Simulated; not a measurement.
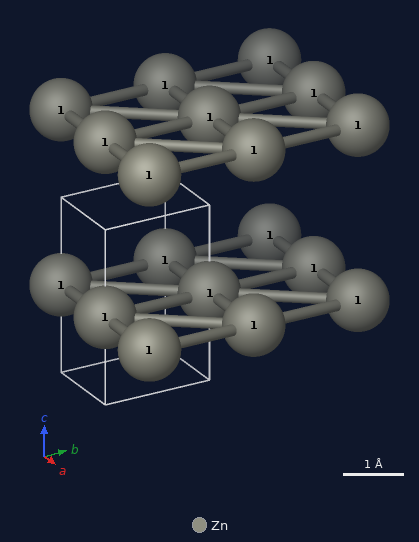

Figure 1. The structure as given in the input (ball-and-stick view of the cell of the calculation, repeated 2 × 2 × 2, seen slightly off an axis; atoms are numbered from 1 in the order of the input).

## Single-point calculation of Zn

The run: single-point calculation of Zn (P6/mmm, 1 atom in the cell). Method and program: DFT, PBE, plane waves, PAW, no spin polarisation.

The structure was made by a generator, so it may or may not be a known phase. Figures and captions count atoms from 1; the log counts them from 0 in places.

Input
```yaml
crystal:
  lattice:
    - [2.5760997482, 0.0, 0.0]
    - [-1.2880498741, 2.2309678246, 0.0]
    - [0.0, 0.0, 3.0374491287]
  atoms:
    - { symbol: Zn, position: [0.0, 0.0, 0.5] }
basis:
  ecutwfc: 420
kpoints:
  mp_grid: { grid: [24, 24, 18] }
hamiltonian:
  xc: pbe
scf:
  occupations: { method: gaussian, width: 0.1 }
  mixing: { preconditioner: none }
  n_extra_bands: 8
output:
  forces: true
  eigenvalues: true
  stress: true
```

Run on 1 thread of Arm Neoverse V1, 24 GiB of memory available, shared host.

Launched with:
```bash
dft run input.yaml --threads 1 --pin off --max-ram 2560MiB --backend cpu --events-out ev --progress --plain --runs-dir out
```

Log
```
scf.n_extra_bands = 8 over 6 filled bands (N_el = 12.0): the run solves 14 bands
Engine: dft, aarch64-unknown-linux-gnu
Pseudopotentials: kind: paw
Pseudopotential: Zn, paw, valence charge 12, recommended cutoff 420 eV (normal), Zn.paw
Functional definition: PBE
  parameter kappa = 0.804
  parameter beta = 0.06672455060314922
  exchange = pbe_x(kappa = kappa, mu = beta*pi^2/3)
  correlation = pbe_c(beta = beta)
Crystal: 1 atoms, lattice volume = 17.457 Å³
Basis set: ecut = 420 eV, 353 PW (Γ), exchange–correlation on 36×36×48 points (8 copies of the dense FFT grid, shifted against one another)
Bands: 14, of which v1, the nominal top of the filled ones, is band 6 counted from 1 (5 counted from 0)
Symmetry: 24 space group operations
Space group: P6/mmm (ITA 191), of the structure as read, at distance tolerance 2.6e-5 Å
k-points: 610 of 10368
Non-local potential: Zn, projectors of the file, l = 0: 2, l = 1: 2, l = 2: 3, l = 3: 1
PAW form: soft (Blöchl's): semilocal exchange-correlation on the pseudo side does not see the compensation charge
PAW one-centre angular grid: Zn, 590 points (default); XC on 64 Gauss nodes
Initial density: superposition of atomic densities (neutral atoms: chi_scale 0, normalization atom), corrected by the library's trained network
Initial wavefunctions: pseudopotential atomic-orbital guess
Functional: x = pbe(κ = 0.804, μ = 0.2195149727645171), c = pbe(β = 0.06672455060314922)
SCF iter   1: F=—  HF=-3318.921461 eV  |F-HF|=—  |Δ(HF+E_count)|=         —  Δρ=3.32e-3  dr2=1.98e-3  ethr=1.77e-3  ⟨swp⟩=4.8  Hψ=47563  notcnv=0  defer=71
SCF iter   2: F=—  HF=-3318.920974 eV  |F-HF|=—  |Δ(HF+E_count)|=   4.87e-4  Δρ=1.50e-3  dr2=3.49e-4  ethr=1.65e-5  ⟨swp⟩=2.0  Hψ=15781  notcnv=0  defer=195
SCF iter   3: F=—  HF=-3318.920859 eV  |F-HF|=—  |Δ(HF+E_count)|=   1.15e-4  Δρ=9.81e-4  dr2=9.91e-5  ethr=2.91e-6  ⟨swp⟩=2.0  Hψ=10514  notcnv=0  defer=195
SCF iter   4: F=—  HF=-3318.920809 eV  |F-HF|=—  |Δ(HF+E_count)|=   4.98e-5  Δρ=1.19e-4  dr2=1.45e-6  ethr=8.26e-7  ⟨swp⟩=2.3  Hψ=10309  notcnv=0  defer=195
SCF iter   5: F=—  HF=-3318.920810 eV  |F-HF|=—  |Δ(HF+E_count)|=   5.94e-7  Δρ=9.41e-5  dr2=8.10e-7  ethr=1.20e-8  ⟨swp⟩=2.0  Hψ=10600  notcnv=0  defer=195
SCF iter   6: F=—  HF=-3318.920810 eV  |F-HF|=—  |Δ(HF+E_count)|=   1.55e-7  Δρ=5.36e-5  dr2=2.70e-7  ethr=6.75e-9  ⟨swp⟩=1.0  Hψ=6992  notcnv=0  defer=195
SCF iter   7: F=-3318.920810 eV  HF=-3318.920810 eV  |F-HF|=1.40e-8  |Δ(HF+E_count)|=   8.33e-8  Δρ=1.17e-5  dr2=1.30e-8  ethr=8.33e-10  ⟨swp⟩=7.2  Hψ=34118  notcnv=0
SCF 1 converged in 7 iterations: F = -3318.920810 eV  dr2 = 1.30e-8
  greatest PAW one-centre occupation: 0.983 electrons in one spin orbital (limit 2), on the Zn atom at site 0 (counted from 0), in its partial waves of l = 2
```

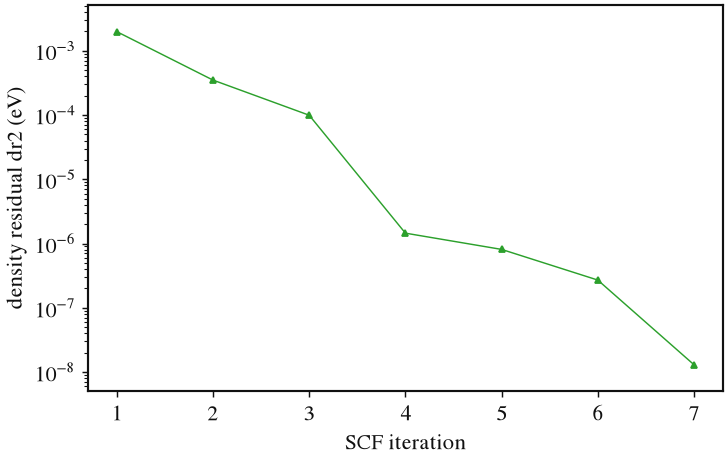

Figure 2. Convergence of the self-consistent field: density residual dr2 against the SCF iteration. The residual falls at every step.

```
SCF converged after 7 iterations
Free energy (F): -3318.920810 eV
Harris-Foulkes:  -3318.920810 eV  (|F-HF|=1.40e-8)
Internal energy: -3318.919481 eV  (E = F + TS)
E sigma→0 (E₀):  -3318.920145 eV
Entropy (-TS):   -0.001329 eV (-1.329 meV/atom)
Fermi energy:    9.044847 eV
--- Per-component energies (eV) ---
  E_band       = 26.522708
  E_kinetic    = 130.690120
  E_local      = -1682.693732  (includes V_loc(G=0)·N_el)
  E_nonlocal   = 610.038136
  E_hartree    = 705.808439
  E_xc         = -137.515293
  E_vxc        = -52.303438  (∫ρ·V_xc dr)
  E_paw        = -1824.255964  (= ΣΔE_a)
  E_vpaw       = -390.830689  (= ΣTr[D̂ρ^β])
  E_aug_tail   = -0.000359  (compensation charges beyond the density's cutoff)
  E_ewald      = -1120.990828
  E_smearing   = -0.001329  (= −TS)
  E_closure    = 0.000000  (closes the sum)
  Σ components = -3318.920810   (vs F -3318.920810, Δ=0.00e0)
--- Forces (eV/Å), atoms counted from 1 ---
  atom   1  Zn     0.00000000     0.00000000     0.00000000
  max |Σ_I F_I| component: 0.00e0 eV/Å
--- Stress (GPa, compression-positive) ---
       -0.008753       0.000000       0.000000
        0.000000      -0.008753       0.000000
        0.000000       0.000000      -0.008946
  P = ⅓ Tr σ = -0.0088 GPa (-0.088 kbar)
--- Band table (eV; the first three rows and the last of 610) ---
  k-point 0: bands = ["-0.5587", "1.1529", "1.4957", "1.4957", "2.0967", "2.0967", "15.3579", "19.3348", "29.0644", "29.0644", "29.6328", "31.7410", "31.7410", "34.9374"]
  k-point 1: bands = ["-0.5236", "1.1740", "1.4963", "1.4963", "2.0943", "2.0943", "14.7058", "20.0725", "29.1215", "29.1215", "29.6730", "31.7806", "31.7806", "34.9306"]
  k-point 2: bands = ["-0.4233", "1.2413", "1.4979", "1.4979", "2.0874", "2.0874", "13.4038", "21.6294", "29.2908", "29.2908", "29.7924", "31.8970", "31.8970", "34.9093"]
  k-point 609: bands = ["1.3990", "1.3990", "1.5693", "1.5693", "2.1026", "12.9065", "12.9065", "14.2261", "14.8171", "17.7047", "17.7047", "42.9482", "43.3691", "43.3691"]
```

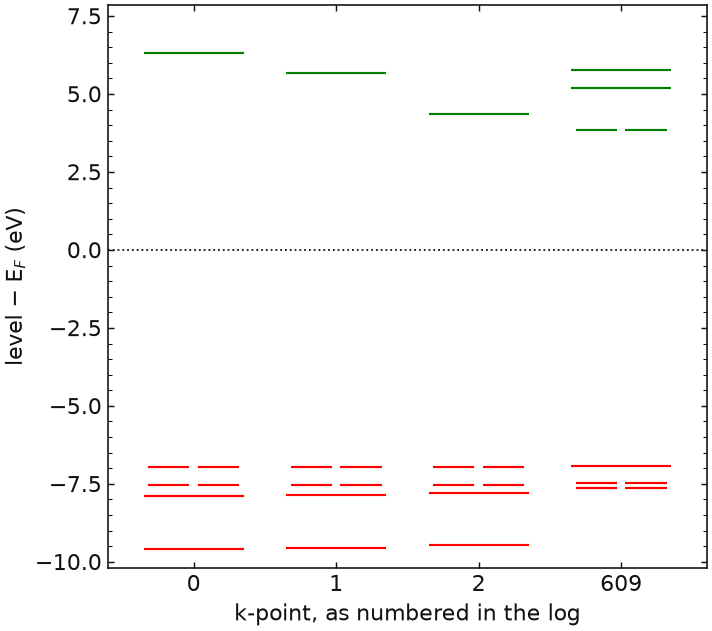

Figure 3. Kohn–Sham levels near the Fermi level (dotted) at the few k-points that the log prints; levels within 0.02 eV of each other stand side by side. The system is metallic on the full mesh.

Summary

| quantity | value |
| --- | --- |
| outcome | converged |
| space group (tolerance 0.01 Å) | P6/mmm (191) |
| electrons treated | 12 |
| free energy | −3318.9208 eV |
| Fermi energy | 9.045 eV |
| gap on the k-point mesh | none (metallic) |
| pressure | −0.01 GPa |
| largest force (length of the vector) | under 0.001 eV/Å |
| wall time | 7.7 s |
| peak memory | 0.4 GiB |

Remarks

Settings chosen away from the usual ones: scf.mixing.preconditioner set to none; scf.n_extra_bands set to 8.
